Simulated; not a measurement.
Input of the run:

```
crystal:
  lattice:
    - [-3.2874096059, 3.2874096059, 6.5645998901]
    - [3.2874096059, -3.2874096059, 6.5645998901]
    - [3.2874096059, 3.2874096059, -6.5645998901]
  atoms:
    - { symbol: Cd, position: [0.5, 0.5, 0.0] }
    - { symbol: Cd, position: [0.75, 0.25, 0.5] }
    - { symbol: Cd, position: [0.25, 0.75, 0.5] }
    - { symbol: Ge, position: [0.0, 0.0, 0.0] }
    - { symbol: Te, position: [0.6188394676, 0.1276603114, 0.0] }
    - { symbol: Te, position: [0.1276603114, 0.6188394676, 0.0] }
    - { symbol: Te, position: [0.3811605324, 0.3811605324, 0.5088208438] }
    - { symbol: Te, position: [0.8723396886, 0.8723396886, 0.4911791562] }
kpoints:
  mp_grid: { grid: [6, 6, 6] }
  band_path:
    path:
      - [0.0, 0.0, 0.0]
      - [0.0, 0.0, 0.5]
      - [0.25, 0.25, 0.25]
      - [0.0, 0.5, 0.0]
      - [0.5, 0.5, -0.5]
      - [0.3126947429, 0.6873052571, -0.3126947429]
      - [-0.3126947429, 0.3126947429, 0.3126947429]
      - [-0.1253894859, 0.1253894859, 0.5]
      - [0.5, 0.5, -0.1253894859]
    npoints: 1
hamiltonian:
  xc: r2scan
  dispersion: rvv10
scf:
  occupations: { method: fermi_dirac, width: 0.03 }
  n_extra_bands: 6
output:
  forces: true
  stress: true
  eigenvalues: true
```

Command:
```bash
dft run input.yaml --threads 4 --pin off --max-ram 4608MiB --backend cpu --events-out ev --progress --plain --runs-dir out
```

Predict the main features of the density of states.

There is a gap; over the k points computed it is 1.05 eV (indirect; the smallest direct gap is 1.70 eV). The upper group of valence states starts about 5.3 eV under the valence-band top, with a gap beneath it; it holds about 24 electrons a cell.

Spin-orbit coupling is left out, which matters for Te.

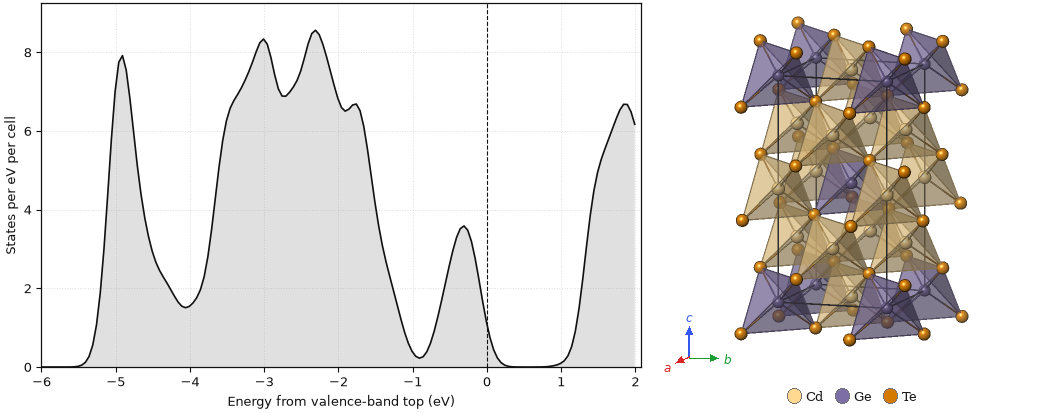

Density of states, beside the structure. Energies are counted from the top of the valence band. The curve is built from the levels of the k mesh with Gaussians 0.3 eV wide, which also blur the band edges.

Cost: the r2SCAN+rVV10 single point behind this (8 atoms in its input) took 68 s (wall time) on 4 threads of Arm Neoverse V1, with a peak memory of 2.4 GiB. The host was shared with other jobs. The program was a development build.
